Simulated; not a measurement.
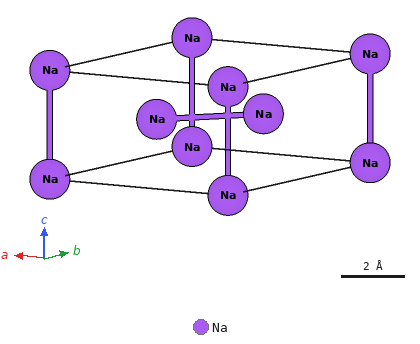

**Figure 1.** The structure (ball-and-stick view of the cell of the calculation, seen at an oblique angle). An atom can appear more than once, as a periodic image.

**Na: phonon calculation**

- system: Na (P6/mmm, 3 atoms in the cell)
- method: DFT PBE, scalar-relativistic, plane waves, PAW, no spin polarisation

The structure was made by a generator, so it may or may not be a known phase.

### Log
```
band count auto-derived: 19 (N_el = 27.0; filled up to band 14; 18 by the electrons, moments and atoms)
Engine: dft, aarch64-unknown-linux-gnu
Pseudopotentials: kind: paw
Pseudopotential: Na, paw, valence charge 9, recommended cutoff 420 eV (normal), Na.paw
Functional definition: PBE
  parameter kappa = 0.804
  parameter beta = 0.06672455060314922
  exchange = pbe_x(kappa = kappa, mu = beta*pi^2/3)
  correlation = pbe_c(beta = beta)
Crystal: 3 atoms, lattice volume = 112.243 Å³
Basis set: ecut = 420 eV, 2179 PW (Γ), exchange–correlation on 90×90×50 points (8 copies of the dense FFT grid, shifted against one another)
Bands: 19, of which v1, the nominal top of the filled ones, is band 14 counted from 1 (13 counted from 0)
Symmetry: 24 space group operations
k-points: 152 of 2016
Non-local potential: Na, projectors of the file, l = 0: 3, l = 1: 2, l = 2: 1
PAW form: soft (Blöchl's): semilocal exchange-correlation on the pseudo side does not see the compensation charge
PAW one-centre angular grid: Na, 110 points (default); XC on 64 Gauss nodes
Initial density: superposition of atomic densities (neutral atoms: chi_scale 0, normalization atom), corrected by the library's trained network
Initial wavefunctions: pseudopotential atomic-orbital guess
Functional: x = pbe(κ = 0.804, μ = 0.2195149727645171), c = pbe(β = 0.06672455060314922)
SCF iter   1: F=—  HF=-4459.272020 eV  |F-HF|=—  |Δ(HF+E_count)|=         —  Δρ=5.22e-4  dr2=1.49e-4  ethr=1.77e-3  ⟨swp⟩=4.1  Hψ=11969  notcnv=0
preconditioner: auto → Kerker (q_TF=auto, 2.152 Å⁻¹)  [metal: Δε(μ)=0.023 eV  Ē_g=4.435 eV  σ=0.150 eV  W_gap=0.04  n_scr=26 (ndim 8)  ℏωp=6.1 eV  f_vac=0.000  D(μ)=1.43/eV (n_scr^D=6)]
SCF iter   2: F=—  HF=-4459.270973 eV  |F-HF|=—  |Δ(HF+E_count)|=   1.05e-3  Δρ=1.97e-4  dr2=3.70e-5  ethr=5.51e-7  ⟨swp⟩=2.3  Hψ=6265  notcnv=0
SCF iter   3: F=—  HF=-4459.271019 eV  |F-HF|=—  |Δ(HF+E_count)|=   4.61e-5  Δρ=9.97e-5  dr2=1.64e-5  ethr=1.37e-7  ⟨swp⟩=2.8  Hψ=4695  notcnv=0
SCF iter   4: F=—  HF=-4459.271037 eV  |F-HF|=—  |Δ(HF+E_count)|=   1.81e-5  Δρ=4.54e-5  dr2=3.56e-6  ethr=6.09e-8  ⟨swp⟩=2.9  Hψ=4536  notcnv=0
SCF iter   5: F=—  HF=-4459.271043 eV  |F-HF|=—  |Δ(HF+E_count)|=   5.52e-6  Δρ=7.35e-6  dr2=1.22e-7  ethr=1.32e-8  ⟨swp⟩=2.0  Hψ=3388  notcnv=0
SCF iter   6: F=—  HF=-4459.271040 eV  |F-HF|=—  |Δ(HF+E_count)|=   2.34e-6  Δρ=4.24e-6  dr2=1.73e-8  ethr=4.51e-10  ⟨swp⟩=2.0  Hψ=3777  notcnv=0
SCF iter   7: F=—  HF=-4459.271040 eV  |F-HF|=—  |Δ(HF+E_count)|=   5.84e-9  Δρ=9.49e-7  dr2=2.41e-9  ethr=6.42e-11  ⟨swp⟩=2.0  Hψ=4884  notcnv=0
SCF iter   8: F=—  HF=-4459.271040 eV  |F-HF|=—  |Δ(HF+E_count)|=  7.99e-10  Δρ=4.76e-7  dr2=2.25e-10  ethr=8.93e-12  ⟨swp⟩=2.0  Hψ=3606  notcnv=0
SCF iter   9: F=-4459.271040 eV  HF=-4459.271040 eV  |F-HF|=9.09e-13  |Δ(HF+E_count)|=  5.46e-11  Δρ=4.86e-8  dr2=5.14e-12  ethr=1.00e-12  ⟨swp⟩=4.0  Hψ=13789  notcnv=0
SCF 1 converged in 9 iterations: F = -4459.271040 eV  dr2 = 5.14e-12
  greatest PAW one-centre occupation: 0.999 electrons in one spin orbital (limit 2), on the Na atom at site 1 (counted from 0), in its partial waves of l = 0
phonons: the bands overlap, so this run is a metal and interpolates without the dipole-dipole term. If the crystal is really an insulator or semiconductor, its LO-TO splitting is missing
NSCF: frozen V_eff on 152 k-points
WARN: eigensolver did not converge in 11 slots of this pass, the one above among them; of largest residual over every band (k=144): 1 band(s) unlocked (lowest unlocked band 18, counted from 0; max residual 1.40e-3 eV among the unlocked bands, 1.40e-3 eV over every band); of lowest unlocked band (k=40): band 18
NSCF: frozen V_eff on 344 k-points
DFPT response loops at q = (0, 0, 0) (fractional): preconditioner auto → Kerker (q_TF=auto, 2.152 Å⁻¹) (partly filled bands, converged f_vac=0.000); β = 1.00, the filter's whole step (`scf.mixing.beta` (0.50) is not read by the response loops under this deck's `scf.mixing.preconditioner`; to damp them name `kerker` or `kerker_dos`, under which they read `scf.mixing.beta`, and type it under 1.00, their step now; both keys bind the ground state too); Broyden in place of MSR1
NSCF: frozen V_eff on 688 k-points
DFPT response loops at q = (0, 0, -0.5) (fractional): mixed as the last ones told, above
SCF converged after 9 iterations
Free energy (F): -4459.271040 eV
Harris-Foulkes:  -4459.271040 eV  (|F-HF|=9.09e-13)
Internal energy: -4459.164980 eV  (E = F + TS)
E sigma→0 (E₀):  -4459.218010 eV
Entropy (-TS):   -0.106060 eV (-35.353 meV/atom)
Fermi energy:    1.699868 eV
--- Per-component energies (eV) ---
  E_band       = -724.774396
  E_kinetic    = 360.491302
  E_local      = -4340.833778  (includes V_loc(G=0)·N_el)
  E_nonlocal   = 345.316106
  E_hartree    = 1588.896549
  E_xc         = -115.017815
  E_vxc        = -147.780984  (∫ρ·V_xc dr)
  E_paw        = -789.490909  (= ΣΔE_a)
  E_vpaw       = -119.760060  (= ΣTr[D̂ρ^β])
  E_aug_tail   = -0.000104  (compensation charges beyond the density's cutoff)
  E_ewald      = -1508.526332
  E_smearing   = -0.106060  (= −TS)
  E_closure    = 0.000000  (closes the sum)
  Σ components = -4459.271040   (vs F -4459.271040, Δ=0.00e0)
--- Band table (eV; the first three rows and the last of 152) ---
  k-point 0: bands = ["-51.3457", "-51.3430", "-51.2522", "-23.2807", "-23.2807", "-23.2549", "-23.2549", "-23.2524", "-23.2470", "-23.1701", "-23.1701", "-23.1635", "-1.5542", "3.6697", "3.6697", "3.6810", "3.6810", "4.5929", "4.6598"]
  k-point 1: bands = ["-51.3456", "-51.3430", "-51.2521", "-23.2805", "-23.2805", "-23.2547", "-23.2547", "-23.2537", "-23.2483", "-23.1700", "-23.1700", "-23.1649", "-1.4929", "3.7246", "3.7246", "3.7357", "3.7357", "4.6387", "4.7190"]
  k-point 2: bands = ["-51.3455", "-51.3428", "-51.2520", "-23.2801", "-23.2801", "-23.2576", "-23.2543", "-23.2543", "-23.2519", "-23.1697", "-23.1697", "-23.1688", "-1.3096", "3.8894", "3.8894", "3.8998", "3.8998", "4.7508", "4.8946"]
  k-point 151: bands = ["-51.3433", "-51.3433", "-51.2511", "-23.2813", "-23.2770", "-23.2770", "-23.2646", "-23.2646", "-23.2486", "-23.1905", "-23.1678", "-23.1678", "2.8571", "3.0132", "3.0132", "3.3514", "3.3514", "3.5284", "8.0634"]
--- Phonons (Γ-DFPT): 4 representative perturbations + reference (Σ response iterations 12) ---
  ASR residual: 5.940e-5 → 0.000e0 eV/Å²; symmetrization residual: 1.444e-7 eV/Å²
  ASR residual per site (eV/Å²): 5.37e-5 5.37e-5 5.94e-5
  Γ frequencies (cm⁻¹): -45.43 0.00 0.00 0.00 77.27 100.51 100.51 123.15 123.15
--- Phonons (arbitrary-q DFPT): 2 irreducible q on the 1×1×2 mesh ---
  q = [0.0000, 0.0000, 0.0000] (star 1, of the zone-centre solve; hermiticity 3.69e-7, symmetrization 1.20e-11): -45.43 -0.00 -0.00 0.00 77.27 100.51 100.51 123.15 123.15
  q = [0.0000, 0.0000, -0.5000] (star 1, 4 solved perturbations in 992 linear systems a pass and spin channel, the states on 344 of 2016 k-point pairs; hermiticity 4.86e-11, symmetrization 2.43e-11): 47.80 47.80 82.16 82.16 116.33 118.21 124.95 124.95 129.72
  sum rule: each row above includes the acoustic sum rule's correction from the zone centre's row sums; it moved no ω² by more than (0.84 cm⁻¹)²
  mesh force constants: q→R imaginary residual 0.00e0; ASR residual 5.940e-5 → 0.000e0 eV/Å²; symmetrization residual 4.441e-16 eV/Å²
  interpolated dispersion: 75 rows × 9 modes
  density of states and harmonic sums: on the 12×12×18 q-mesh, interpolated from the force constants of a 1×1×2 supercell (no non-analytic term)
  largest difference from the sums on the solved wave vectors: F 4.15e-1 eV, S 5.73e-4 and C_V 1.58e-4 eV/K
  zero-point energy: 0.048313 eV/cell   skipped modes (ω ≤ 0): 43, of them read as no rigid motion or as one in doubt: 40 (1.667e-1 modes/cell left out, lowest -45.43 cm⁻¹)   left out of the sums: 1.86e-2 of the cell's modes: C_V's classical limit lies that fraction below 3 k_B per atom; for a crystal, a wire or a layer, F and S can be off by more, and a phonons.interpolated_qmesh denser along its periods is the remedy for the sampling
```

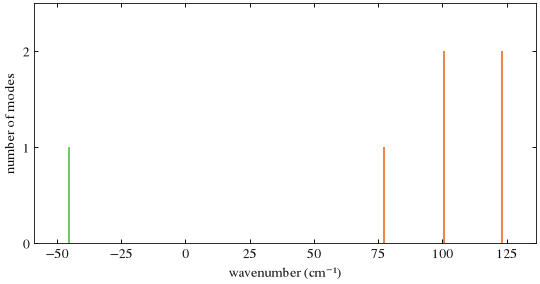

**Figure 2.** Optical phonons at the zone centre (no LO–TO term); neighbouring modes closer than 3 cm⁻¹ are counted in one stick, and imaginary ones are drawn at negative wavenumbers. 6 modes from 45i to 123 cm⁻¹, 1 imaginary beyond 8i (45i cm⁻¹): the structure is unstable at the zone centre.

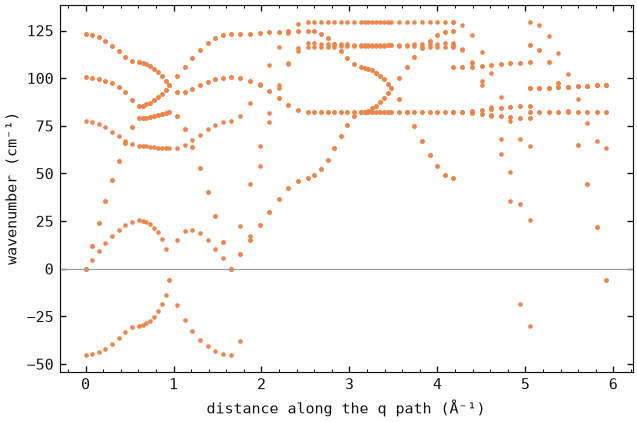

**Figure 3.** Phonon frequencies along the path of the input (imaginary ones negative). The highest is 130 cm⁻¹; the lowest is 45i cm⁻¹, so the structure is dynamically unstable.

The run was set up as follows.

### Input
```yaml
crystal:
  lattice:
    - [6.0038364014, 0.0, 0.0]
    - [-3.0019182007, 5.1994748437, 0.0]
    - [0.0, 0.0, 3.5955956794]
  atoms:
    - { symbol: Na, position: [0.3333333333, 0.6666666667, 0.5] }
    - { symbol: Na, position: [0.6666666667, 0.3333333333, 0.5] }
    - { symbol: Na, position: [0.0, 0.0, 0.0] }
basis:
  ecutwfc: 420
kpoints:
  mp_grid: { grid: [12, 12, 14] }
hamiltonian:
  xc: pbe
scf:
  occupations: { method: fermi_dirac, width: 0.15 }
output:
  eigenvalues: true
phonons:
  method: dfpt
  eigenvectors: true
  qmesh: [1, 1, 2]
  temperatures: { t_max: 1000, t_step: 100 }
  qpath:
    path:
      - [[0.0, 0.0, 0.0], [0.5, 0.0, 0.0], [0.33333333, 0.33333333, 0.0], [0.0, 0.0, 0.0], [0.0, 0.0, 0.5], [0.5, 0.0, 0.5], [0.33333333, 0.33333333, 0.5], [0.0, 0.0, 0.5]]
      - [[0.5, 0.0, 0.5], [0.5, 0.0, 0.0]]
      - [[0.33333333, 0.33333333, 0.5], [0.33333333, 0.33333333, 0.0]]
    npoints: 8
```

Run as:
```bash
dft run input.yaml --threads 1 --pin off --max-ram 2560MiB --backend cpu --events-out ev --progress --plain --runs-dir out
```

### Summary

```csv
quantity,value
outcome,converged
space group (tolerance 0.01 Å),P6/mmm (191)
electrons treated,27
free energy,−4459.2710 eV
Fermi energy,1.700 eV
gap on the k-point mesh,none (metallic)
hardware,"1 thread of Arm Neoverse N1, 60 GiB of memory available, shared host"
wall time,13 min
peak memory,1.5 GiB
```

### Notes

Results for this metal are sensitive to the k-point mesh. Notes on the run: the eigensolver left some states unconverged.
